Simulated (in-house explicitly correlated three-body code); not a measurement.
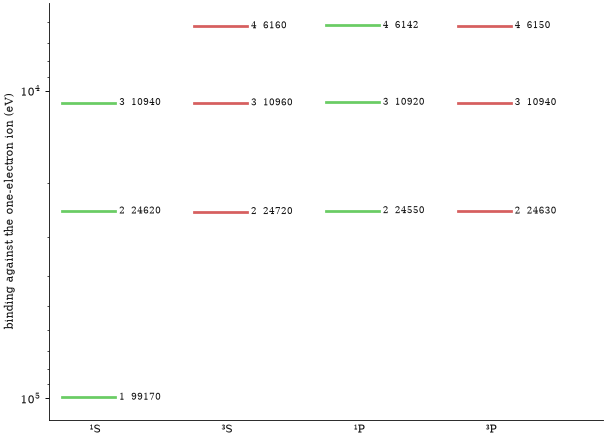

Two electrons around a point charge of unknown size. Computed variationally in 260 exponentially correlated functions with an in-house code, non-relativistic, converged to about 10⁻⁸ of the energy. The plot shows the bound S and P states that converged, by term and principal number n, on a logarithmic scale of binding.

Q: What is the nuclear charge?

A: Z = 86 (radon). The outer electron of the excited states sees a charge of Z − 1, so they are bound by about 13.6 (Z − 1)²/n² eV. The ground state is bound by 99.17 keV. The n = 2 states drawn run, from the deepest, 2 ³S (24.72 keV), 2 ³P (24.63 keV), 2 ¹S (24.62 keV), 2 ¹P (24.55 keV). Exchange puts 2 ³S below 2 ¹S by 100.9 eV and 2 ³P below 2 ¹P by 77.6 eV. Quantum defects n − (Z − 1)/√(2 E(binding)): 2 ³S 0.006, 2 ³P 0.002, 2 ¹S 0.002, 2 ¹P −0.001.

The run behind this took 34 s of wall time on one thread of Arm Neoverse V2. The host was shared, so the time is rough.
